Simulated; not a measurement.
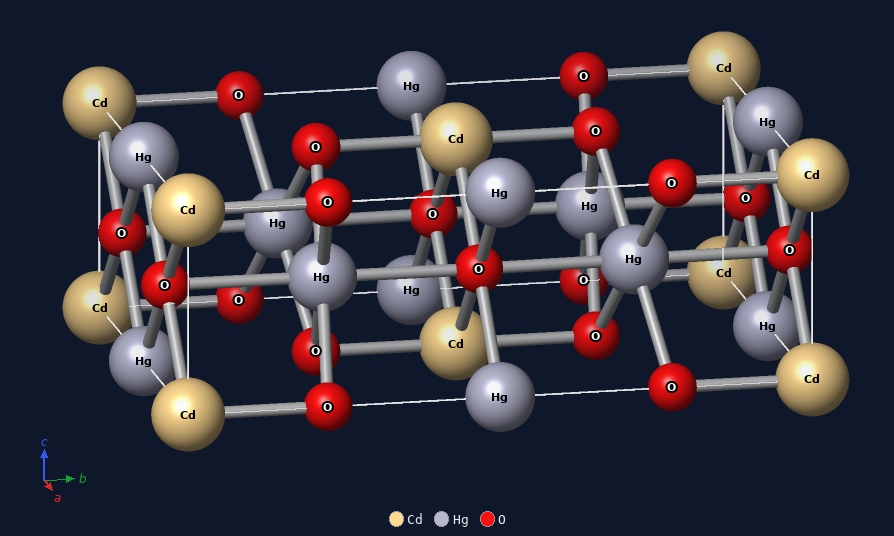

Ball-and-stick drawing of the structure, looking slightly off an axis. The wireframe shows the conventional unit cell.

CdHg3O4, space group Cmmm (No. 65), a = 6.755 Å, b = 10.267 Å, c = 3.402 Å, α = 90.00°, β = 90.00°, γ = 90.00°. It goes back to a structure type filled with these elements by a generator (whether the compound takes this form wasn't checked). Earlier steps of the study, as a rule a relaxation of our own, may have changed the cell and positions, so they can lie some per cent off the listed ones. It went into a calculation with the program.

This one geometry was computed with an electronic-structure code (DFT, plane waves, PAW) at three levels of theory: r2SCAN, PBE and PBEsol.

**Which level gives the highest pressure at this volume, and what does that say about its equilibrium volume?**

Highest: PBE (0.0 GPa), which points to the largest equilibrium volume. Lowest, with the smallest volume: PBEsol (-6.3 GPa). Levels within 0.5 GPa of each other can't be told apart.

**How does the band gap change with the level of theory?**

All levels give a metal, though semilocal functionals underestimate gaps and can close a small one.

**Collect the results in a table.**

| level | cutoff (eV) | k-mesh of the run's cell | gap (eV) | pressure (GPa) |
| --- | --- | --- | --- | --- |
| r2SCAN | 500 | 8×8×12 | metal | -4.9 |
| PBE | 420 | 8×8×12 | metal | 0.0 |
| PBEsol | 420 | 8×8×12 | metal | -6.3 |

Gaps are taken on the k-mesh, the band path or extra points of each run.

Wall-clock times with 8 atoms in the input: PBEsol single point, 7.8 min; PBE single point, 7.9 min; r2SCAN single point, 13 min. They ran on one thread of Intel Xeon at 2.5 GHz (Skylake/Cascade Lake). Launch command: `dft run input.yaml --threads 1 --pin off --max-ram 2560MiB --backend cpu --events-out ev --progress --plain --runs-dir out`. The times give a sense of scale, and aren't a controlled comparison. The hosts were shared with other jobs. The program was a development build.
